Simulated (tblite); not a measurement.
# C5H12As2: geometry relaxation (part 3 of 4)

Continued. System: C5H12As2, SMILES [AsH2]C[As]1CCCC1. Method: GFN2-xTB geometry optimisation, gas phase (tblite 0.8.0). 

Geometry of the input (Å):
```
As 3.5029  0.2327  -0.4630
C  1.9257  -0.8988  -0.7356
As 0.4842  -0.5416  0.5205
C  -1.2219  -1.4112  -0.0307
C  -2.0097  -0.2023  -0.4602
C  -1.7271  0.9257  0.4649
C  -0.2482  1.3028  0.3266
H  4.1434  -0.0479  0.9338
H  3.2020  1.7532  -0.6794
H  2.2466  -1.9631  -0.5467
H  1.5544  -0.8871  -1.7707
H  -1.0436  -2.1407  -0.8334
H  -1.6396  -1.8597  0.9041
H  -3.0816  -0.4983  -0.3961
H  -1.8254  0.0893  -1.5119
H  -2.3676  1.8120  0.2670
H  -1.8768  0.6825  1.5321
H  0.0552  1.9516  1.1554
H  -0.0826  1.7102  -0.6691
```

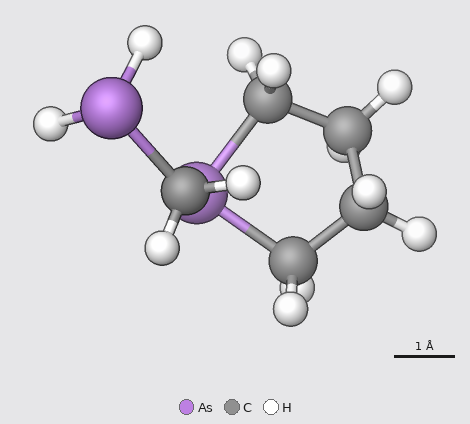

*The geometry at step 69 of the log (ball-and-stick view, seen at a tilt).*

Trajectory as extended XYZ, continued
```
19
Properties=species:S:1:pos:R:3:forces:R:3 step=54 energy=-586.03288
As    3.3998    0.3028   -0.7312   -0.0620  -0.0510  -0.0410
C     1.7340   -0.7849   -0.8140    0.0550   0.0260  -0.0030
As    0.6404   -0.6424    0.8387   -0.0420  -0.0020   0.0360
C    -1.0720   -1.4117    0.1595   -0.0040  -0.0140  -0.0080
C    -1.8643   -0.2760   -0.4787   -0.0180  -0.0200  -0.0210
C    -1.6249    0.9814    0.3467    0.0160   0.0250  -0.0030
C    -0.1173    1.1611    0.4698   -0.0030   0.0110   0.0110
H     3.6715   -0.0199    0.7155    0.0180  -0.0200  -0.0030
H     2.7215    1.5693   -0.2785   -0.0050   0.0080  -0.0050
H     2.0434   -1.8282   -0.9579   -0.0300   0.0280  -0.0080
H     1.1582   -0.4931   -1.6997    0.0200  -0.0220   0.0190
H    -0.9082   -2.2320   -0.5434    0.0280  -0.0120   0.0120
H    -1.6228   -1.8192    1.0131   -0.0040   0.0160  -0.0010
H    -2.9311   -0.5110   -0.5313    0.0250  -0.0180  -0.0140
H    -1.5110   -0.1043   -1.4994    0.0070   0.0130   0.0060
H    -2.0913    1.8517   -0.1231   -0.0030   0.0010   0.0260
H    -2.0669    0.8540    1.3409    0.0210  -0.0260  -0.0310
H     0.1365    1.8775    1.2537   -0.0180   0.0370   0.0220
H     0.2947    1.5342   -0.4731    0.0000   0.0200   0.0060
19
Properties=species:S:1:pos:R:3:forces:R:3 step=56 energy=-586.03443
As    3.3915    0.3057   -0.7417   -0.0390  -0.0270  -0.0060
C     1.7280   -0.7804   -0.8161    0.0360   0.0010  -0.0330
As    0.6376   -0.6440    0.8413    0.0210   0.0020   0.0290
C    -1.0748   -1.4139    0.1680    0.0330   0.0030   0.0010
C    -1.8557   -0.2788   -0.4816   -0.0350  -0.0010  -0.0400
C    -1.6249    0.9798    0.3421    0.0140   0.0550   0.0270
C    -0.1184    1.1618    0.4785   -0.0060   0.0070   0.0000
H     3.6740   -0.0311    0.7009    0.0220  -0.0060  -0.0160
H     2.7174    1.5704   -0.2739    0.0050  -0.0040  -0.0040
H     2.0402   -1.8217   -0.9686   -0.0370   0.0130   0.0200
H     1.1524   -0.4895   -1.7022   -0.0070  -0.0080   0.0260
H    -0.9156   -2.2407   -0.5273    0.0320  -0.0290   0.0070
H    -1.6222   -1.8097    1.0286   -0.0440   0.0140  -0.0090
H    -2.9218   -0.5094   -0.5526    0.0090  -0.0290  -0.0060
H    -1.4842   -0.1075   -1.4948    0.0080   0.0000  -0.0390
H    -2.0897    1.8495   -0.1308    0.0050  -0.0060   0.0170
H    -2.0757    0.8521    1.3314    0.0180  -0.0210   0.0020
H     0.1306    1.8772    1.2650   -0.0300   0.0180   0.0360
H     0.3015    1.5395   -0.4587   -0.0050   0.0180  -0.0120
19
Properties=species:S:1:pos:R:3:forces:R:3 step=58 energy=-586.03562
As    3.3827    0.3040   -0.7494    0.0380   0.0210   0.0090
C     1.7245   -0.7779   -0.8169   -0.0480  -0.0200   0.0080
As    0.6366   -0.6429    0.8467    0.0560   0.0200  -0.0070
C    -1.0735   -1.4144    0.1728    0.0170   0.0140  -0.0020
C    -1.8500   -0.2798   -0.4846    0.0250   0.0210  -0.0160
C    -1.6247    0.9807    0.3413   -0.0090  -0.0160   0.0020
C    -0.1196    1.1645    0.4844    0.0060   0.0150   0.0030
H     3.6768   -0.0407    0.6904    0.0170   0.0070  -0.0300
H     2.7146    1.5705   -0.2737    0.0110  -0.0220  -0.0010
H     2.0327   -1.8187   -0.9723   -0.0200  -0.0240   0.0290
H     1.1455   -0.4888   -1.7004   -0.0300   0.0110   0.0100
H    -0.9124   -2.2440   -0.5193    0.0270  -0.0210   0.0160
H    -1.6225   -1.8068    1.0346   -0.0480   0.0230  -0.0300
H    -2.9142   -0.5116   -0.5678   -0.0050  -0.0220  -0.0020
H    -1.4647   -0.1071   -1.4926   -0.0100  -0.0100  -0.0420
H    -2.0899    1.8483   -0.1334    0.0010   0.0110   0.0100
H    -2.0805    0.8493    1.3272    0.0140  -0.0110   0.0220
H     0.1247    1.8815    1.2721   -0.0310  -0.0110   0.0200
H     0.3040    1.5433   -0.4514   -0.0110   0.0130   0.0010
19
Properties=species:S:1:pos:R:3:forces:R:3 step=60 energy=-586.03744
As    3.3772    0.2965   -0.7581    0.0820   0.0390  -0.0150
C     1.7186   -0.7785   -0.8125   -0.0790  -0.0130   0.0540
As    0.6378   -0.6349    0.8559    0.0240   0.0390  -0.0350
C    -1.0669   -1.4123    0.1739   -0.0220   0.0080  -0.0090
C    -1.8440   -0.2780   -0.4883    0.0920   0.0110   0.0160
C    -1.6268    0.9820    0.3447   -0.0280  -0.1070  -0.0470
C    -0.1229    1.1725    0.4884    0.0110   0.0100   0.0100
H     3.6826   -0.0514    0.6775    0.0160   0.0140  -0.0150
H     2.7166    1.5658   -0.2796    0.0100  -0.0250   0.0090
H     2.0182   -1.8210   -0.9637    0.0060  -0.0610   0.0250
H     1.1356   -0.4930   -1.6930   -0.0520   0.0290  -0.0180
H    -0.8953   -2.2405   -0.5193    0.0180   0.0120   0.0340
H    -1.6244   -1.8113    1.0287   -0.0180   0.0450  -0.0470
H    -2.9057   -0.5185   -0.5832    0.0120   0.0100   0.0050
H    -1.4465   -0.1007   -1.4918   -0.0380  -0.0140  -0.0190
H    -2.0962    1.8477   -0.1273   -0.0110   0.0310   0.0070
H    -2.0817    0.8412    1.3295    0.0080   0.0000   0.0240
H     0.1150    1.8940    1.2755   -0.0180  -0.0390  -0.0090
H     0.2992    1.5494   -0.4497   -0.0120   0.0110   0.0320
19
Properties=species:S:1:pos:R:3:forces:R:3 step=62 energy=-586.04058
As    3.3768    0.2883   -0.7760    0.0090  -0.0050  -0.0360
C     1.7067   -0.7796   -0.8047    0.0220   0.0060  -0.0030
As    0.6409   -0.6205    0.8663   -0.0620   0.0240  -0.0180
C    -1.0598   -1.4086    0.1763   -0.0240  -0.0150  -0.0070
C    -1.8315   -0.2762   -0.4968    0.0480  -0.0420   0.0010
C    -1.6322    0.9788    0.3468   -0.0020  -0.0510  -0.0310
C    -0.1293    1.1843    0.4962   -0.0200  -0.0210  -0.0030
H     3.6965   -0.0660    0.6520    0.0320   0.0130   0.0170
H     2.7246    1.5559   -0.2855    0.0110  -0.0050   0.0130
H     1.9999   -1.8259   -0.9481    0.0010  -0.0350   0.0210
H     1.1213   -0.4977   -1.6850   -0.0520   0.0220  -0.0050
H    -0.8759   -2.2410   -0.5115    0.0070   0.0650   0.0510
H    -1.6330   -1.8074    1.0219    0.0320   0.0630  -0.0470
H    -2.8912   -0.5264   -0.6104    0.0650   0.0450   0.0170
H    -1.4190   -0.0939   -1.4943   -0.0510  -0.0100   0.0120
H    -2.1076    1.8475   -0.1160   -0.0100  -0.0110   0.0110
H    -2.0835    0.8253    1.3325   -0.0030  -0.0030  -0.0190
H     0.0953    1.9077    1.2857   -0.0010  -0.0510  -0.0260
H     0.2911    1.5646   -0.4416   -0.0030   0.0120   0.0510
19
Properties=species:S:1:pos:R:3:forces:R:3 step=64 energy=-586.04297
As    3.3753    0.2878   -0.7951   -0.0380  -0.0270   0.0010
C     1.6992   -0.7767   -0.8050    0.0520  -0.0060  -0.0550
As    0.6410   -0.6134    0.8697   -0.0510  -0.0170   0.0060
C    -1.0596   -1.4070    0.1829    0.0180   0.0060   0.0020
C    -1.8175   -0.2786   -0.5071   -0.0400  -0.0270  -0.0200
C    -1.6357    0.9727    0.3420    0.0250   0.0580   0.0240
C    -0.1353    1.1881    0.5065   -0.0300  -0.0240  -0.0210
H     3.7128   -0.0782    0.6269    0.0350   0.0130   0.0020
H     2.7310    1.5504   -0.2828    0.0140   0.0060   0.0070
H     1.9919   -1.8257   -0.9443   -0.0240   0.0190   0.0140
H     1.1098   -0.4957   -1.6851   -0.0240  -0.0050   0.0360
H    -0.8769   -2.2521   -0.4877    0.0140   0.0530   0.0180
H    -1.6430   -1.7848    1.0293    0.0300   0.0350  -0.0040
H    -2.8753   -0.5264   -0.6379    0.0400   0.0200   0.0180
H    -1.3928   -0.0966   -1.4987   -0.0210   0.0000   0.0030
H    -2.1132    1.8457   -0.1134    0.0010  -0.0590  -0.0030
H    -2.0892    0.8126    1.3264   -0.0180  -0.0200  -0.0460
H     0.0763    1.9063    1.3032    0.0060  -0.0380   0.0010
H     0.2912    1.5810   -0.4222    0.0090   0.0120   0.0180
19
Properties=species:S:1:pos:R:3:forces:R:3 step=67 energy=-586.04473
As    3.3640    0.2915   -0.8096    0.0100   0.0020   0.0070
C     1.6921   -0.7719   -0.8123   -0.0370  -0.0050   0.0310
As    0.6411   -0.6140    0.8732    0.0290  -0.0130   0.0030
C    -1.0581   -1.4052    0.1934   -0.0020   0.0300  -0.0070
C    -1.8037   -0.2826   -0.5166   -0.0060   0.0280   0.0060
C    -1.6332    0.9703    0.3343   -0.0060  -0.0100  -0.0080
C    -0.1375    1.1864    0.5173    0.0190   0.0080   0.0020
H     3.7248   -0.0888    0.6044    0.0190   0.0120  -0.0160
H     2.7270    1.5490   -0.2736    0.0170  -0.0030   0.0030
H     1.9797   -1.8211   -0.9536   -0.0130   0.0050  -0.0080
H     1.0901   -0.4866   -1.6822   -0.0010  -0.0130   0.0170
H    -0.8781   -2.2632   -0.4581    0.0110   0.0070  -0.0260
H    -1.6495   -1.7588    1.0432    0.0160   0.0020   0.0230
H    -2.8582   -0.5252   -0.6609   -0.0410  -0.0200   0.0110
H    -1.3670   -0.1050   -1.5032    0.0020   0.0060  -0.0040
H    -2.1098    1.8402   -0.1237   -0.0060  -0.0090  -0.0340
H    -2.0990    0.8054    1.3112   -0.0220  -0.0150  -0.0140
H     0.0632    1.8962    1.3233    0.0090  -0.0200   0.0290
H     0.3023    1.5928   -0.3986    0.0030   0.0080  -0.0150
19
Properties=species:S:1:pos:R:3:forces:R:3 step=69 energy=-586.04548
As    3.3588    0.2918   -0.8131    0.0080   0.0030  -0.0240
C     1.6862   -0.7714   -0.8118   -0.0190   0.0100   0.0460
As    0.6429   -0.6147    0.8763    0.0170   0.0190   0.0120
C    -1.0555   -1.4023    0.1960   -0.0090   0.0020  -0.0070
C    -1.8002   -0.2825   -0.5192    0.0210   0.0040   0.0080
C    -1.6312    0.9704    0.3315   -0.0230  -0.0400  -0.0310
C    -0.1361    1.1865    0.5200    0.0150   0.0030   0.0180
H     3.7289   -0.0906    0.5965    0.0160   0.0020   0.0010
H     2.7246    1.5474   -0.2703    0.0160  -0.0010   0.0040
H     1.9701   -1.8201   -0.9573    0.0040  -0.0160  -0.0110
H     1.0789   -0.4835   -1.6762    0.0000  -0.0020  -0.0060
H    -0.8713   -2.2617   -0.4521   -0.0050  -0.0060  -0.0290
H    -1.6486   -1.7528    1.0460    0.0110  -0.0060   0.0170
H    -2.8541   -0.5273   -0.6650   -0.0340  -0.0110   0.0090
H    -1.3603   -0.1069   -1.5049   -0.0050   0.0060  -0.0050
H    -2.1082    1.8367   -0.1309   -0.0050   0.0300  -0.0290
H    -2.1036    0.8021    1.3043   -0.0100   0.0060   0.0070
H     0.0611    1.8917    1.3308    0.0090  -0.0060   0.0220
H     0.3076    1.5963   -0.3930   -0.0050   0.0040  -0.0010
19
Properties=species:S:1:pos:R:3:forces:R:3 step=71 energy=-586.04593
As    3.3600    0.2898   -0.8163   -0.0080  -0.0050  -0.0190
C     1.6844   -0.7718   -0.8083    0.0200   0.0030   0.0000
As    0.6434   -0.6130    0.8778   -0.0110   0.0210   0.0150
C    -1.0554   -1.4002    0.1952    0.0120  -0.0210   0.0040
C    -1.8003   -0.2818   -0.5208   -0.0010  -0.0200  -0.0020
C    -1.6330    0.9692    0.3306   -0.0100   0.0070  -0.0090
C    -0.1370    1.1877    0.5209   -0.0160  -0.0050   0.0100
H     3.7354   -0.0904    0.5925    0.0150  -0.0050   0.0000
H     2.7302    1.5460   -0.2706    0.0110   0.0040   0.0010
H     1.9681   -1.8209   -0.9545    0.0030  -0.0080   0.0000
H     1.0778   -0.4858   -1.6741   -0.0010   0.0060   0.0020
H    -0.8698   -2.2594   -0.4533   -0.0110  -0.0060  -0.0150
H    -1.6469   -1.7497    1.0468    0.0060  -0.0120   0.0020
H    -2.8550   -0.5286   -0.6661    0.0030   0.0010   0.0050
H    -1.3595   -0.1051   -1.5058   -0.0130   0.0010  -0.0070
H    -2.1111    1.8355   -0.1320    0.0050   0.0200  -0.0120
H    -2.1061    0.7980    1.3029   -0.0030   0.0180   0.0000
H     0.0594    1.8897    1.3349    0.0010   0.0020   0.0070
H     0.3056    1.6001   -0.3920   -0.0030  -0.0010   0.0190
19
Properties=species:S:1:pos:R:3:forces:R:3 step=73 energy=-586.04621
As    3.3622    0.2874   -0.8192    0.0040  -0.0030   0.0020
C     1.6861   -0.7721   -0.8059    0.0100  -0.0090  -0.0200
As    0.6424   -0.6103    0.8788   -0.0080  -0.0040  -0.0010
C    -1.0552   -1.4000    0.1939    0.0140  -0.0060   0.0020
C    -1.8013   -0.2821   -0.5217   -0.0120  -0.0020   0.0030
C    -1.6357    0.9686    0.3303    0.0010   0.0290   0.0110
C    -0.1396    1.1886    0.5217   -0.0200   0.0000   0.0010
H     3.7416   -0.0905    0.5903    0.0110  -0.0050  -0.0150
H     2.7368    1.5453   -0.2722    0.0050   0.0050  -0.0020
H     1.9695   -1.8222   -0.9504   -0.0030   0.0080   0.0080
H     1.0802   -0.4887   -1.6738    0.0030   0.0050   0.0180
H    -0.8713   -2.2583   -0.4561   -0.0020  -0.0110  -0.0050
H    -1.6454   -1.7484    1.0468    0.0000  -0.0200  -0.0030
H    -2.8564   -0.5290   -0.6663    0.0120  -0.0030   0.0020
H    -1.3611   -0.1030   -1.5066   -0.0130  -0.0080  -0.0050
H    -2.1143    1.8363   -0.1311    0.0110  -0.0030  -0.0040
H    -2.1077    0.7959    1.3032   -0.0070   0.0220  -0.0110
H     0.0576    1.8892    1.3368   -0.0090   0.0050   0.0020
H     0.3019    1.6025   -0.3908    0.0040  -0.0010   0.0170
19
Properties=species:S:1:pos:R:3:forces:R:3 step=75 energy=-586.04653
As    3.3617    0.2858   -0.8231    0.0220   0.0060   0.0070
C     1.6863   -0.7722   -0.8044   -0.0140  -0.0030   0.0010
As    0.6418   -0.6077    0.8813    0.0050  -0.0280  -0.0130
C    -1.0531   -1.4004    0.1941   -0.0120   0.0140  -0.0110
C    -1.8008   -0.2830   -0.5225   -0.0010   0.0220   0.0120
C    -1.6377    0.9696    0.3288    0.0050   0.0030   0.0070
C    -0.1425    1.1894    0.5243    0.0050   0.0060   0.0020
H     3.7484   -0.0920    0.5849    0.0070  -0.0070  -0.0200
H     2.7412    1.5448   -0.2723    0.0010   0.0010  -0.0050
H     1.9670   -1.8231   -0.9487    0.0000   0.0090   0.0100
H     1.0778   -0.4885   -1.6701    0.0040   0.0050   0.0080
H    -0.8704   -2.2580   -0.4575    0.0060  -0.0080   0.0090
H    -1.6433   -1.7485    1.0473   -0.0010  -0.0220  -0.0130
H    -2.8553   -0.5306   -0.6673    0.0030  -0.0100   0.0040
H    -1.3618   -0.1028   -1.5081   -0.0070  -0.0160   0.0050
H    -2.1145    1.8372   -0.1346    0.0080  -0.0110  -0.0020
H    -2.1114    0.7966    1.3005   -0.0160   0.0260  -0.0060
H     0.0552    1.8882    1.3410   -0.0220   0.0090   0.0020
H     0.3016    1.6047   -0.3858    0.0070   0.0050   0.0030
19
Properties=species:S:1:pos:R:3:forces:R:3 step=77 energy=-586.04700
As    3.3593    0.2857   -0.8290    0.0140   0.0080  -0.0080
C     1.6831   -0.7718   -0.8029   -0.0100   0.0200   0.0270
As    0.6424   -0.6067    0.8850    0.0040  -0.0280  -0.0050
C    -1.0499   -1.4011    0.1956   -0.0320   0.0110  -0.0140
C    -1.7980   -0.2841   -0.5229    0.0050   0.0130   0.0070
C    -1.6384    0.9716    0.3256    0.0080  -0.0310  -0.0070
C    -0.1447    1.1904    0.5297    0.0350  -0.0010   0.0070
H     3.7564   -0.0958    0.5740    0.0060  -0.0110  -0.0070
H     2.7430    1.5440   -0.2703    0.0030  -0.0070  -0.0060
H     1.9595   -1.8229   -0.9498    0.0080   0.0030   0.0070
H     1.0694   -0.4844   -1.6626    0.0020   0.0060  -0.0210
H    -0.8664   -2.2591   -0.4562    0.0070   0.0110   0.0180
H    -1.6406   -1.7514    1.0482   -0.0020  -0.0090  -0.0240
H    -2.8512   -0.5342   -0.6697   -0.0130  -0.0080   0.0130
H    -1.3599   -0.1057   -1.5094    0.0050  -0.0130   0.0140
H    -2.1109    1.8378   -0.1442    0.0030  -0.0050  -0.0050
H    -2.1190    0.8025    1.2939   -0.0200   0.0230   0.0100
H     0.0507    1.8868    1.3489   -0.0300   0.0080   0.0040
H     0.3054    1.6077   -0.3762    0.0060   0.0110  -0.0110
19
Properties=species:S:1:pos:R:3:forces:R:3 step=79 energy=-586.04758
As    3.3582    0.2869   -0.8371   -0.0120   0.0010  -0.0160
C     1.6795   -0.7696   -0.8009    0.0130   0.0270   0.0140
As    0.6427   -0.6085    0.8883   -0.0080   0.0020   0.0110
C    -1.0492   -1.4017    0.1971   -0.0090  -0.0120   0.0080
C    -1.7952   -0.2851   -0.5234   -0.0070  -0.0230  -0.0040
C    -1.6389    0.9728    0.3216    0.0090  -0.0200  -0.0050
C    -0.1459    1.1908    0.5370    0.0220  -0.0120   0.0030
H     3.7674   -0.1012    0.5592    0.0080  -0.0130   0.0080
H     2.7468    1.5430   -0.2678    0.0060  -0.0090  -0.0060
H     1.9533   -1.8210   -0.9510    0.0110   0.0060   0.0040
H     1.0619   -0.4791   -1.6566    0.0030   0.0040  -0.0310
H    -0.8649   -2.2624   -0.4515    0.0090   0.0280   0.0060
H    -1.6387   -1.7537    1.0496   -0.0170   0.0090  -0.0170
H    -2.8472   -0.5384   -0.6731   -0.0250   0.0040   0.0190
H    -1.3562   -0.1111   -1.5099    0.0160   0.0010   0.0090
H    -2.1057    1.8377   -0.1561    0.0080  -0.0030  -0.0100
H    -2.1300    0.8120    1.2860   -0.0060   0.0060   0.0120
H     0.0421    1.8847    1.3602   -0.0240  -0.0010   0.0040
H     0.3100    1.6131   -0.3639    0.0040   0.0050  -0.0070
19
Properties=species:S:1:pos:R:3:forces:R:3 step=82 energy=-586.04816
As    3.3598    0.2876   -0.8453    0.0010  -0.0050   0.0060
C     1.6804   -0.7652   -0.7992   -0.0070  -0.0050  -0.0200
As    0.6415   -0.6104    0.8904    0.0000   0.0200  -0.0010
C    -1.0512   -1.4024    0.1981    0.0100  -0.0020   0.0180
C    -1.7962   -0.2876   -0.5249   -0.0060  -0.0060   0.0070
C    -1.6398    0.9718    0.3181   -0.0050   0.0100   0.0030
C    -0.1469    1.1896    0.5429   -0.0260   0.0030  -0.0070
H     3.7816   -0.1063    0.5470    0.0010  -0.0070  -0.0080
H     2.7556    1.5417   -0.2672    0.0010   0.0050   0.0020
H     1.9550   -1.8171   -0.9489    0.0030   0.0160   0.0030
H     1.0630   -0.4765   -1.6571    0.0100  -0.0030   0.0010
H    -0.8687   -2.2652   -0.4467    0.0180   0.0090  -0.0150
H    -1.6409   -1.7506    1.0509   -0.0290  -0.0010   0.0090
H    -2.8491   -0.5402   -0.6725   -0.0060   0.0070   0.0070
H    -1.3552   -0.1160   -1.5108    0.0030   0.0030   0.0050
H    -2.1018    1.8369   -0.1649    0.0160  -0.0100  -0.0120
H    -2.1396    0.8187    1.2802    0.0160  -0.0100  -0.0070
H     0.0299    1.8810    1.3709   -0.0020  -0.0110  -0.0020
H     0.3126    1.6196   -0.3533    0.0030  -0.0120   0.0110
```

Run time: the GFN2-xTB geometry optimisation behind this (19 atoms in its input) took 1.2 s on one thread of Arm Neoverse N1, with a peak memory of 0.18 GiB. The host was shared with other jobs, which can slow a run.
